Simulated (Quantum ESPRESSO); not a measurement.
# Dipole at the next field: F-AlN-H chair, 1 layer

Method. Quantum ESPRESSO 7.5, PBEsol, GBRV ultrasoft; sawtooth field along the normal with dipole correction, ions clamped, threshold 1e-9 Ry; cell area 8.684 Å².

| field (V/Å) | dipole (e Å a cell) |
| --- | --- |
| 0 | −0.35210 |
| 0.1 | −0.33692 |
| 0.2 | −0.32164 |

**Question.** What is the dipole at 0.4 V/Å, and what electrostatic thickness 4πα/A follows from the rows?

**Worked estimate.** The slope is (−0.32164 − (−0.35210))/0.2 = 0.1523 e Å²/V, so 4πα/A = 180.95 × 0.1523/8.684 = 3.17 Å. Linear response gives p = −0.35210 + 0.1523 × (0.4) = −0.29118 e Å; a parabola through the three rows gives −0.29078.

**The withheld run.** p = −0.29066 e Å. The line misses by 0.8 % of the induced dipole and the parabola by 0.2 %. The response is linear over this range.

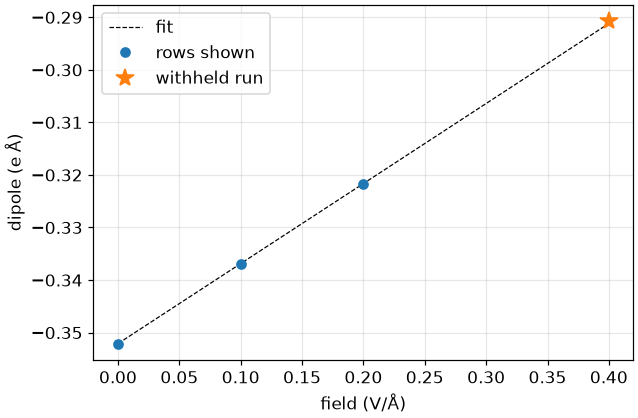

The rows shown, the fit and the withheld run.

**Limits.** Electrons alone respond; local and semilocal functionals tend to overscreen.

Measured cost of this study's runs, whether or not they are used above (Quantum ESPRESSO's pw.x, SCF, PBEsol, AlHNF, 4 atoms, k-mesh 12×12×1, cutoff 40 Ry): 4 runs, 27 to 34 s each, on 2 MPI ranks of Arm Neoverse V1, shared host.
